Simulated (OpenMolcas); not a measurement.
**C7H5ClO2 (3-chlorobenzoic acid) at B3LYP/ANO-S-VDZP**

Aim: the vertical electron affinity of C7H5ClO2 (3-chlorobenzoic acid) at B3LYP/ANO-S-VDZP, from 2 runs. 

The calculation is run with OpenMolcas 26.06.

## Step 1: The system as given

C7H5ClO2: 15 atoms, total charge 0, spin state singlet. As SMILES, `O=C(O)c1cccc(Cl)c1`. The shape is that of a GFN2-xTB optimisation. This is one conformer, not always the lowest.

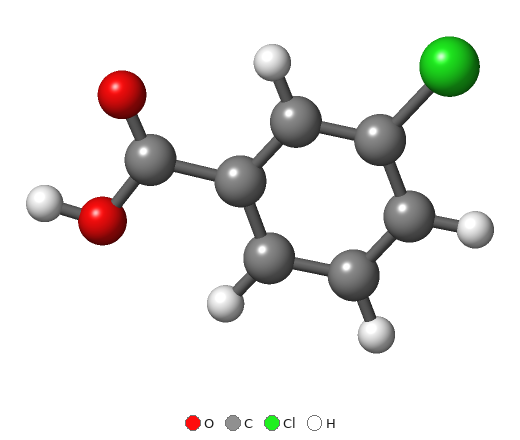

Viewed from a chosen angle; oxygen red, carbon grey, chlorine green, hydrogen white.

## Step 2: The energy at B3LYP/ANO-S-VDZP

mol.xyz reads:

```xyz
15

O      2.266760    -1.784700     0.690080
C      1.606330    -1.343700    -0.215660
O      1.836090    -1.678150    -1.493800
C      0.477470    -0.396540    -0.050530
C     -0.237500     0.086900    -1.142890
C     -1.282570     0.969310    -0.938260
C     -1.622460     1.373240     0.342250
C     -0.905030     0.885380     1.425500
Cl    -1.327130     1.387370     3.022910
C      0.143860     0.003550     1.240860
H      2.581320    -2.297200    -1.539220
H      0.031180    -0.231350    -2.137270
H     -1.841280     1.347270    -1.780860
H     -2.437940     2.061000     0.503270
H      0.710900    -0.382380     2.073630
```

job.inp reads:

```
>>> EXPORT MOLCAS_PRINT=2
&GATEWAY
Coord=mol.xyz
Basis=ANO-S-VDZP
Group=NoSym
&SEWARD
&SCF
KSDFT=B3LYP
PrOrbitals=0
```

Command:

```console
$ export MOLCAS_MEM=1860
$ pymolcas job.inp > job.log
```

The log of the run, shortened:

```text
--- Start Module: gateway ---
[...]
--- Stop Module: gateway /rc=_RC_ALL_IS_WELL_ ---
--- Start Module: seward ---
[...]
      Basis functions          169
--- Stop Module: seward /rc=_RC_ALL_IS_WELL_ ---
[...]
--- Start Module: scf ---
[...]
       Convergence after  15 Iterations
[...]
::    Total KS-DFT energy                            -880.5305597375
[...]
      Total spin, S                                     0.0000000000
[...]
      Total electronic charge=   80.000000
      Total            charge=   -0.000000
[...]
      Dipole Moment (debye):
      Origin of the operator (angstrom)=   -0.0230    0.0806    0.6275
                   X= -9.9784E-01               Y=  5.2972E-01               Z= -2.7611E+00           Total=  2.9833E+00
      Quadrupole Moment (debye*angstrom):
[...]
--- Stop Module: scf /rc=_RC_ALL_IS_WELL_ ---
[...]
```

It took 2 min on 1 thread of Arm Neoverse V2, shared host; peak memory 1.6 GiB.

## Step 3: The doublet anion at the same level

mol.xyz is that of step 2.

job.inp reads:

```
>>> EXPORT MOLCAS_PRINT=2

&GATEWAY
 Coord = mol.xyz
 Basis = ANO-S-VDZP
 Group = NoSym

&SEWARD

&SCF
 UHF
 Charge = -1
 Spin = 2
 KSDFT = B3LYP
 PrOrbitals = 0
```

Command:

```console
$ export MOLCAS_MEM=1860
$ pymolcas job.inp > job.log
```

The log of the run, shortened:

```text
--- Start Module: gateway ---
[...]
--- Stop Module: gateway /rc=_RC_ALL_IS_WELL_ ---
--- Start Module: seward ---
[...]
      Basis functions          169
--- Stop Module: seward /rc=_RC_ALL_IS_WELL_ ---
[...]
--- Start Module: scf ---
[...]
       Convergence after  23 Iterations
[...]
::    Total KS-DFT energy                            -880.5349944648
[...]
      Total spin, S                                     0.5040048067
[...]
      Total electronic charge=   81.000000
      Total            charge=   -1.000000
[...]
      Dipole Moment (debye):
      Origin of the operator (angstrom)=   -0.0230    0.0806    0.6275
                   X= -1.3769E+00               Y=  1.0223E+00               Z= -8.5148E-01           Total=  1.9147E+00
      Center of Charge (angstrom)
[...]
--- Stop Module: scf /rc=_RC_ALL_IS_WELL_ ---
[...]
```

Wall time 3.3 min (1 thread of Arm Neoverse V2, shared host); peak memory 1.6 GiB.

## Step 4: Summary of results

Level: B3LYP/ANO-S-VDZP.

| quantity | value |
| --- | --- |
| singlet C7H5ClO2: total energy | -880.53056 Eh |
| singlet C7H5ClO2: dipole moment | 2.98 D |
| singlet C7H5ClO2: HOMO energy | -7.26 eV |
| singlet C7H5ClO2: LUMO energy | -2.00 eV |
| singlet C7H5ClO2: HOMO–LUMO gap | 5.26 eV |
| doublet anion: total energy | -880.53499 Eh |
| doublet anion: HOMO energy (highest over α and β) | 1.75 eV |
| doublet anion: LUMO energy (lowest over α and β) | 3.61 eV |
| doublet anion: ⟨S²⟩ | 0.758 |
| vertical electron affinity (to the doublet anion) | 0.121 eV |

What this shows: At fixed nuclei the extra electron is bound by 0.12 eV (2.8 kcal/mol). The basis has no diffuse functions, so the error can be as large as this value. Mulliken charges (singlet C7H5ClO2) run from -0.30 on O1 to +0.21 on C2. The HOMO (doublet anion) lies at positive energy, 1.75 eV; only total energies tell whether the electron is bound.
